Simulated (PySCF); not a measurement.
## Electronic structure of C$_{3}$H$_{5}$NO$_{2}$Si in real space

```xyz
12

C     2.3742   -0.6852    0.0300
N     1.5598    0.2215   -0.2281
Si   -0.0430    0.5858    0.2709
O     0.0586    2.0670    0.9152
C    -1.3985   -0.6425    0.7658
C    -1.8902   -0.4356   -0.4550
O    -1.0847    0.4881   -1.0857
H     3.3423   -0.6720   -0.4647
H     2.2016   -1.5082    0.7278
H    -0.6391    2.6929    0.7357
H    -1.7463   -1.3022    1.5351
H    -2.7335   -0.8103   -1.0083
```

Geometry: GFN2-xTB.

Theory: B3LYP/def2-SVPD, SCF density, gas phase in PySCF 2.14.0.

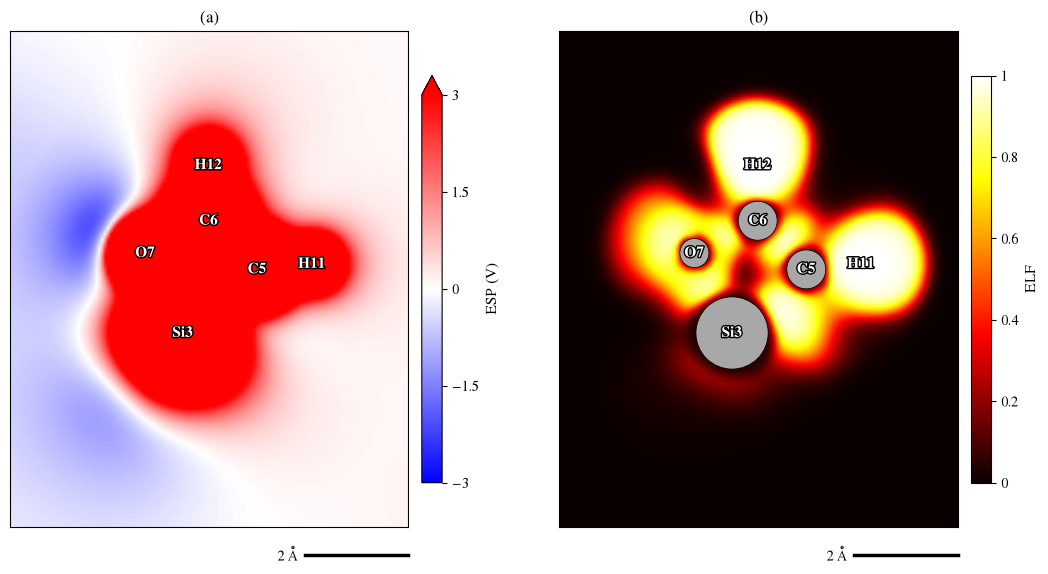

Figure 1. (a) electrostatic potential; (b) ELF on the plane of atoms C5, Si3 and O7. Grey discs cover the atomic cores in the ELF map.

Describe what can be read from this map.

Answer. The section cuts through Si, C, O and H sites. C–C (1.33 Å): the ELF peaks at about 0.90 between the atoms; a short, multiple covalent bond. C–O (1.38 Å): the ELF peaks at about 0.90 between the atoms (a shared but strongly polarised pair). C–Si (1.90 Å): the ELF peaks at about 0.90 between the atoms; localised, covalent bonding. The ELF also peaks beside O7, away from the bonds: lone-pair regions. In this plane, outside the dense part of the molecule, the potential is most negative (−2.0 V) near O7.

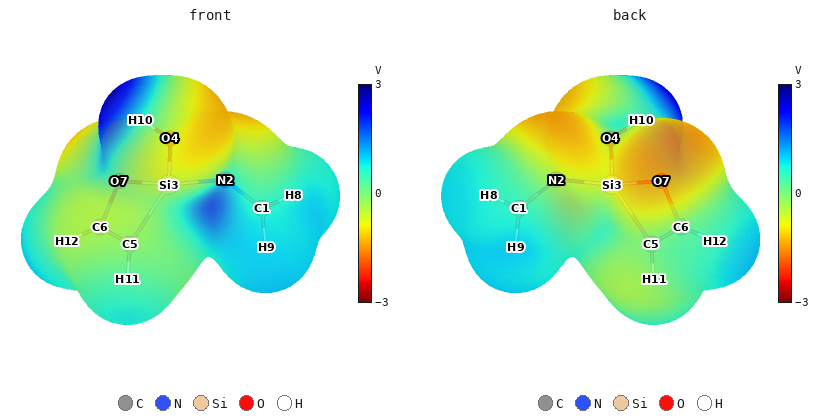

Figure 2. The molecular electrostatic potential painted on the density surface at 0.002 e/bohr³, seen from the front and from behind; red is negative and blue positive.

Where is the surface potential most negative and most positive?

Answer. The most negative region (about −1.6 V) lies over O7, the most positive (about +2.5 V) over H10. O7 is a likely acceptor of a hydrogen bond.

How polar is the molecule by this calculation?

Answer. Its dipole moment is 1.84 D.

Time and hardware: the TDDFT B3LYP/def2-SVPD run behind this (12 atoms in its input) took 55 s on one thread of Arm Neoverse N1, with a peak memory of 0.75 GiB. The host was shared with other jobs.
